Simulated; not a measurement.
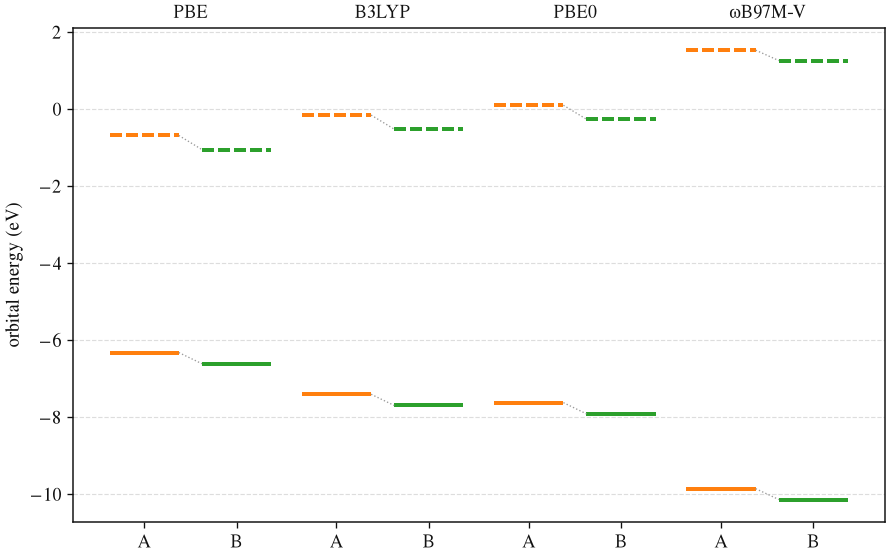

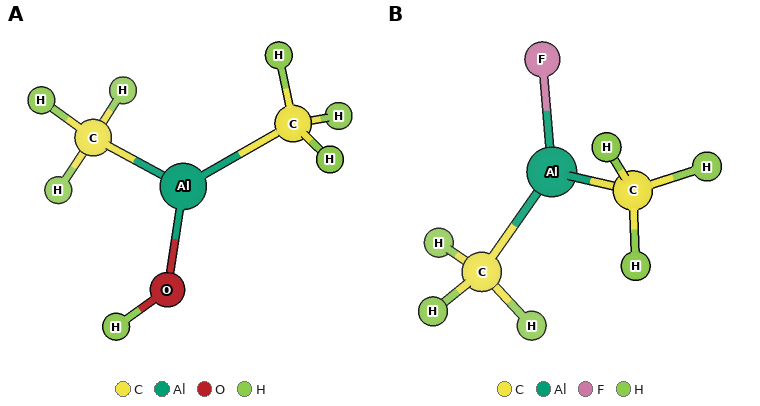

One change: A, C₂H₇AlO (SMILES [CH3][Al]([CH3])[OH]), becomes B, C₂H₆AlF (SMILES [CH3][Al]([CH3])[F]). OH on Al is replaced by F. HOMO (solid) and LUMO (dashed) computed in def2-TZVPP at PBE0-D4/def2-TZVP geometries, both minima by their frequencies, gas phase. Empty levels above zero depend strongly on the basis.

What does the change do to HOMO and LUMO?

PBE: the HOMO falls by 0.29 eV, the LUMO falls by 0.37 eV, and the separation goes from 5.64 to 5.56 eV. B3LYP: the HOMO falls by 0.29 eV, the LUMO falls by 0.37 eV, and the separation goes from 7.25 to 7.17 eV. PBE0: the HOMO falls by 0.29 eV, the LUMO falls by 0.36 eV, and the separation goes from 7.72 to 7.65 eV. ωB97M-V: the HOMO falls by 0.28 eV, the LUMO falls by 0.27 eV, and the separation goes from 11.39 to 11.40 eV.

Do the functionals agree on the effect?

They agree on the direction for both levels; the HOMO shift lies between −0.29 and −0.28 eV and the LUMO shift between −0.37 and −0.27 eV, while the separations themselves differ by up to 5.8 eV between functionals.
